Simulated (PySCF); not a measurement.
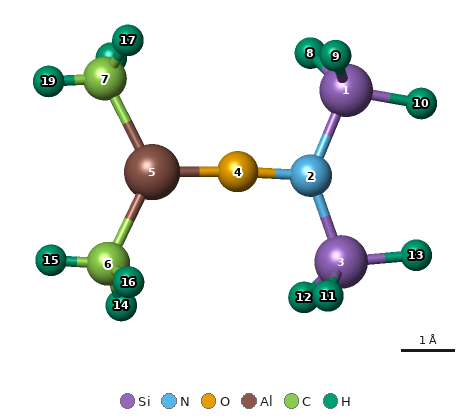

*The input geometry (ball-and-stick view, seen at a tilt; atoms are numbered from 1 in the order of the input). Sticks mark near contacts.*

Bond lengths as drawn: Al–C 2.00 Å, Al–O 1.65 Å, C–H 1.09 to 1.11 Å, H–Si 1.44 to 1.47 Å, N–O 1.42 Å and N–Si 1.74 to 1.76 Å.

## Run report: C2H12AlNOSi2, geometry relaxation (part 1 of 2)

- system: C2H12AlNOSi2
- method: PBE0-D3(BJ)/def2-SVP geometry optimisation, gas phase (PySCF 2.14.0)

**The input**
```
{"job": {"xc": "PBE0", "basis": "def2-SVP", "d3": "d3bj", "grid": 2, "kind": "geom", "shake": 0.01}, "charge": 0, "multiplicity": 1}
Si     1.256610    -0.308846     2.495887
N     -0.192346     0.171533     1.617056
Si    -1.758080     0.844582     1.984317
O      0.014648     0.003742     0.221342
Al     0.152123    -0.193190    -1.416032
C     -1.248979     0.651607    -2.567340
C      1.763548    -1.222219    -2.013319
H      1.535746    -1.687971     2.197600
H      2.356562     0.553996     2.057722
H      0.893168    -0.051727     3.901309
H     -1.870247     2.146154     1.335507
H     -2.764514    -0.063514     1.489994
H     -1.772803     0.963306     3.438968
H     -2.266084     0.348586    -2.245147
H     -1.140658     0.377341    -3.619015
H     -1.219396     1.752302    -2.488654
H      2.683849    -0.740195    -1.675223
H      1.743603    -2.225547    -1.590181
H      1.812331    -1.322125    -3.096588
```

The first line tells a small driver script what to run in PySCF; the rest is the geometry in Å.

Hardware: 1 CPU thread, shared host.

Run as:
```bash
OMP_NUM_THREADS=1 python <driver script> task.json out
```

**The program's output**
```
step   0  E = -1033.81714904  max force = 0.046167
step   1  E = -1033.82592216  max force = 0.004211
step   2  E = -1033.82613473  max force = 0.001955
step   3  E = -1033.82625029  max force = 0.002458
step   4  E = -1033.82661617  max force = 0.004759
step   5  E = -1033.82671401  max force = 0.012548
step   6  E = -1033.82746625  max force = 0.006569
step   7  E = -1033.82812036  max force = 0.006444
step   8  E = -1033.82928053  max force = 0.003358
step   9  E = -1033.82974305  max force = 0.001948
step  10  E = -1033.82995142  max force = 0.000993
step  11  E = -1033.82998449  max force = 0.000459
step  12  E = -1033.82999787  max force = 0.000378
optimisation converged
```

**Trajectory as extended XYZ (Å, eV, eV/Å), 13 frames, from step=0 to step=12**
```
19
Properties=species:S:1:pos:R:3:forces:R:3 step=0 energy=-28131.59752
Si    1.2566   -0.3089    2.4959   -1.2361   1.0411  -0.3509
N    -0.1923    0.1715    1.6171    0.6054  -0.3308  -1.1308
Si   -1.7581    0.8446    1.9843    1.1241  -0.1362  -0.1168
O     0.0146    0.0037    0.2213   -0.3301   0.2653   2.3740
Al    0.1521   -0.1932   -1.4160    0.2100  -0.1101  -1.5340
C    -1.2490    0.6516   -2.5673    0.1596  -0.2886   0.6638
C     1.7635   -1.2222   -2.0133   -0.8888   0.6166   0.1724
H     1.5357   -1.6880    2.1976    0.3704  -1.0663  -0.0687
H     2.3566    0.5540    2.0577    0.5837   0.2060  -0.0564
H     0.8932   -0.0517    3.9013    0.0929  -0.0770   0.4069
H    -1.8702    2.1462    1.3355   -0.2663   0.6483  -0.2679
H    -2.7645   -0.0635    1.4900   -0.9047  -0.5094  -0.2966
H    -1.7728    0.9633    3.4390   -0.1400   0.0746   0.6352
H    -2.2661    0.3486   -2.2452    0.2017   0.0159  -0.0199
H    -1.1407    0.3773   -3.6190    0.0434  -0.0298  -0.3200
H    -1.2194    1.7523   -2.4886    0.0722  -0.0368  -0.0150
H     2.6839   -0.7402   -1.6752    0.2616   0.1537   0.1387
H     1.7436   -2.2256   -1.5902    0.0082  -0.4164   0.2266
H     1.8123   -1.3221   -3.0966    0.0328  -0.0201  -0.4406
19
Properties=species:S:1:pos:R:3:forces:R:3 step=1 energy=-28131.83624
Si    1.2560   -0.2895    2.5347    0.0883   0.0367   0.0944
N    -0.1464    0.1648    1.5996   -0.1140   0.0519   0.0056
Si   -1.7131    0.8504    1.9601    0.0202   0.0640   0.0858
O     0.0655   -0.0217    0.2517    0.1390  -0.0978  -0.2165
Al    0.1669   -0.2052   -1.4351   -0.1320   0.0962   0.0534
C    -1.2800    0.5657   -2.4928    0.0284   0.0144  -0.0808
C     1.7246   -1.1389   -2.1367    0.1031  -0.0797   0.0541
H     1.6070   -1.7210    2.3121   -0.0176  -0.0898  -0.0229
H     2.4531    0.5212    2.1451   -0.0420   0.0216   0.0080
H     0.9203   -0.0637    3.9724   -0.0239   0.0261  -0.0400
H    -1.8981    2.1846    1.3080    0.0515  -0.0004   0.0008
H    -2.8186   -0.0255    1.4728   -0.0144  -0.0826  -0.0305
H    -1.7763    0.9833    3.4448    0.0058   0.0036  -0.0027
H    -2.2700    0.2379   -2.1389   -0.0336  -0.0179   0.0340
H    -1.2040    0.3117   -3.5638    0.0037   0.0153   0.0529
H    -1.2687    1.6668   -2.4119   -0.0010  -0.0122  -0.0061
H     2.6614   -0.6432   -1.8258   -0.0443  -0.0305  -0.0101
H     1.7662   -2.1665   -1.7325    0.0217   0.0471  -0.0191
H     1.7329   -1.2142   -3.2365   -0.0387   0.0342   0.0399
19
Properties=species:S:1:pos:R:3:forces:R:3 step=2 energy=-28131.84203
Si    1.2514   -0.2935    2.5486    0.0490  -0.0294  -0.0098
N    -0.1380    0.1601    1.5924   -0.0408   0.0217  -0.0664
Si   -1.6977    0.8510    1.9648   -0.0270   0.0155  -0.0072
O     0.0758   -0.0269    0.2422    0.1006  -0.0585   0.0466
Al    0.1613   -0.2008   -1.4433   -0.0786   0.0512  -0.0048
C    -1.2884    0.5631   -2.5026   -0.0101   0.0066  -0.0015
C     1.7234   -1.1330   -2.1418    0.0308  -0.0341   0.0439
H     1.5945   -1.7333    2.3381   -0.0044  -0.0046   0.0038
H     2.4501    0.5184    2.1715   -0.0041   0.0040   0.0100
H     0.8856   -0.0504    3.9745   -0.0117   0.0120  -0.0084
H    -1.8671    2.1876    1.3142    0.0049   0.0040   0.0055
H    -2.8019   -0.0300    1.4730   -0.0008  -0.0088   0.0004
H    -1.7544    0.9802    3.4499    0.0006   0.0011  -0.0077
H    -2.2769    0.2313   -2.1437    0.0065  -0.0015   0.0088
H    -1.2123    0.3064   -3.5712    0.0020  -0.0027   0.0038
H    -1.2814    1.6640   -2.4253   -0.0034  -0.0001  -0.0024
H     2.6578   -0.6349   -1.8331   -0.0044   0.0038  -0.0013
H     1.7719   -2.1598   -1.7405    0.0047   0.0062  -0.0074
H     1.7251   -1.2026   -3.2407   -0.0138   0.0134  -0.0057
19
Properties=species:S:1:pos:R:3:forces:R:3 step=3 energy=-28131.84517
Si    1.2517   -0.3022    2.5641   -0.0247  -0.0292  -0.0322
N    -0.1252    0.1547    1.5889   -0.0394   0.0318  -0.0139
Si   -1.6854    0.8548    1.9431   -0.0098  -0.0174  -0.0131
O     0.0982   -0.0374    0.2423    0.1264  -0.0679   0.0721
Al    0.1614   -0.1995   -1.4428   -0.0485   0.0227  -0.0517
C    -1.3022    0.5600   -2.4860   -0.0137   0.0037   0.0257
C     1.7243   -1.1253   -2.1517   -0.0158   0.0054   0.0196
H     1.5851   -1.7484    2.3707    0.0022   0.0323   0.0083
H     2.4580    0.5037    2.2017    0.0110  -0.0062   0.0008
H     0.8582   -0.0399    3.9783    0.0044  -0.0018   0.0157
H    -1.8357    2.1907    1.2865   -0.0127   0.0006   0.0000
H    -2.7854   -0.0281    1.4401    0.0092   0.0245   0.0079
H    -1.7576    0.9896    3.4264   -0.0085   0.0026   0.0018
H    -2.2841    0.2218   -2.1139    0.0147   0.0026  -0.0038
H    -1.2364    0.3038   -3.5547   -0.0044  -0.0076  -0.0175
H    -1.3008    1.6608   -2.4083   -0.0019   0.0029  -0.0016
H     2.6576   -0.6226   -1.8494    0.0111   0.0164   0.0014
H     1.7833   -2.1532   -1.7571   -0.0054  -0.0130  -0.0013
H     1.7135   -1.1862   -3.2509    0.0060  -0.0024  -0.0180
19
Properties=species:S:1:pos:R:3:forces:R:3 step=4 energy=-28131.85513
Si    1.2420   -0.3284    2.6319   -0.1622  -0.0052  -0.0876
N    -0.0771    0.1344    1.5781   -0.1059   0.0847   0.0780
Si   -1.6395    0.8689    1.8530    0.0434  -0.0803  -0.0199
O     0.1938   -0.0839    0.2458    0.2447  -0.1120   0.2043
Al    0.1722   -0.2025   -1.4398   -0.0111  -0.0277  -0.1750
C    -1.3490    0.5460   -2.4066   -0.0019  -0.0098   0.0643
C     1.7286   -1.0975   -2.2074   -0.1167   0.1018  -0.0484
H     1.5436   -1.7908    2.5024    0.0223   0.0821   0.0157
H     2.4796    0.4487    2.3228    0.0427  -0.0270  -0.0149
H     0.7601   -0.0018    4.0040    0.0316  -0.0340   0.0530
H    -1.7233    2.1970    1.1697   -0.0469  -0.0034  -0.0158
H    -2.7226   -0.0134    1.3072    0.0161   0.0801   0.0184
H    -1.7836    1.0319    3.3273   -0.0175   0.0007   0.0148
H    -2.3014    0.1828   -1.9836    0.0159   0.0105  -0.0289
H    -1.3318    0.2971   -3.4780   -0.0202  -0.0130  -0.0477
H    -1.3669    1.6456   -2.3206    0.0030   0.0078   0.0004
H     2.6600   -0.5786   -1.9314    0.0358   0.0294   0.0072
H     1.8245   -2.1314   -1.8414   -0.0223  -0.0472   0.0139
H     1.6694   -1.1270   -3.3063    0.0494  -0.0374  -0.0316
19
Properties=species:S:1:pos:R:3:forces:R:3 step=5 energy=-28131.85779
Si    1.1932   -0.3684    2.7914   -0.4259   0.0703  -0.2463
N     0.0505    0.0791    1.5357   -0.2764   0.2068   0.4000
Si   -1.5054    0.8828    1.5783    0.1528  -0.2097   0.0766
O     0.4614   -0.2177    0.2580    0.5280  -0.2242   0.4705
Al    0.2069   -0.2183   -1.4061    0.0728  -0.1452  -0.6453
C    -1.4458    0.5154   -2.1444    0.0139  -0.0425   0.1352
C     1.7165   -1.0332   -2.3485   -0.3539   0.3073  -0.1524
H     1.4136   -1.8545    2.8229    0.0651   0.1699   0.0226
H     2.4923    0.3456    2.6340    0.1097  -0.0711  -0.0324
H     0.5020    0.1152    4.0185    0.0651  -0.0927   0.1583
H    -1.4232    2.1762    0.8309   -0.1063  -0.0121  -0.0545
H    -2.5248   -0.0116    0.9264    0.0252   0.1932   0.0698
H    -1.8483    1.1345    3.0044   -0.0352  -0.0011   0.0383
H    -2.3079    0.0898   -1.6002    0.0157   0.0441  -0.1176
H    -1.5649    0.2963   -3.2138   -0.0425  -0.0292  -0.1025
H    -1.5011    1.6091   -2.0176    0.0104   0.0128  -0.0013
H     2.6446   -0.4824   -2.1400    0.0867   0.0549   0.0157
H     1.8932   -2.0800   -2.0710   -0.0465  -0.1259   0.0453
H     1.5257   -0.9807   -3.4317    0.1412  -0.1052  -0.0801
19
Properties=species:S:1:pos:R:3:forces:R:3 step=6 energy=-28131.87826
Si    1.2174   -0.3533    2.7208   -0.2317   0.0362  -0.1309
N    -0.0140    0.1058    1.5618   -0.2049   0.1505   0.1262
Si   -1.5740    0.8812    1.7329    0.1064  -0.1214  -0.0082
O     0.3338   -0.1566    0.2540    0.3378  -0.1488   0.3117
Al    0.1878   -0.2109   -1.4308    0.0190  -0.0623  -0.2692
C    -1.4006    0.5265   -2.2954    0.0241  -0.0200   0.0973
C     1.7246   -1.0597   -2.2882   -0.1921   0.1787  -0.1115
H     1.4812   -1.8281    2.6760    0.0364   0.0904   0.0145
H     2.4941    0.3838    2.4854    0.0578  -0.0408  -0.0260
H     0.6335    0.0509    4.0313    0.0444  -0.0587   0.0751
H    -1.5833    2.1940    1.0154   -0.0627  -0.0079  -0.0353
H    -2.6391    0.0032    1.1448    0.0081   0.1015   0.0126
H    -1.8066    1.0884    3.1894   -0.0133  -0.0045   0.0236
H    -2.3127    0.1313   -1.8166   -0.0131   0.0156  -0.0429
H    -1.4444    0.2900   -3.3686   -0.0212  -0.0163  -0.0493
H    -1.4415    1.6238   -2.1930    0.0066   0.0109   0.0024
H     2.6540   -0.5225   -2.0436    0.0442   0.0231   0.0115
H     1.8636   -2.1019   -1.9654   -0.0284  -0.0634   0.0280
H     1.6048   -1.0487   -3.3831    0.0827  -0.0628  -0.0295
```

The PBE0-D3(BJ)/def2-SVP geometry optimisation behind this (19 atoms in its input) took 3.9 min (wall time) on one thread of Arm Neoverse V2, with a peak memory of 0.83 GiB. The machine was shared with other jobs, which can slow a run.
